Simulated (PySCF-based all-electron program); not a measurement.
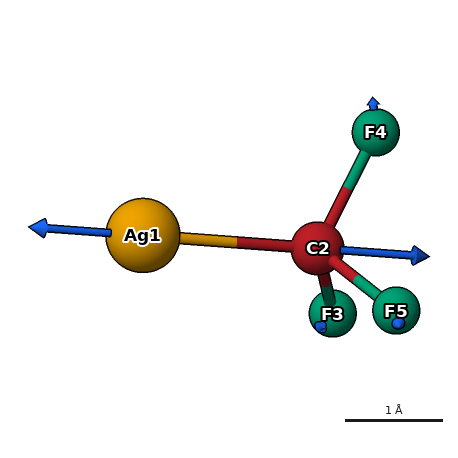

Arrows show the forces on the atoms, 0.3 Å of arrow for 1 eV/Å; forces under a tenth of the largest aren't drawn. The species is neutral and a spin singlet. Level of theory: PBE, all-electron, scalar-relativistic (Koelling-Harmon), large uncontracted Gaussian sets (PySCF-based all-electron program).

**Along which bond is the force strongest?**

Ag1–C2, now 1.908 Å: the forces push its atoms apart, so a first step downhill lengthens it.

List the force components in the frame of the picture (x right, y up, z towards the viewer), in eV/Å.

| atom | Fx | Fy | Fz |
| --- | --- | --- | --- |
| Ag1 | −2.88 | 0.21 | 0.92 |
| C2 | 3.11 | −0.23 | −0.99 |
| F3 | −0.22 | −0.25 | −0.38 |
| F4 | −0.05 | 0.50 | 0.01 |
| F5 | 0.04 | −0.24 | 0.44 |
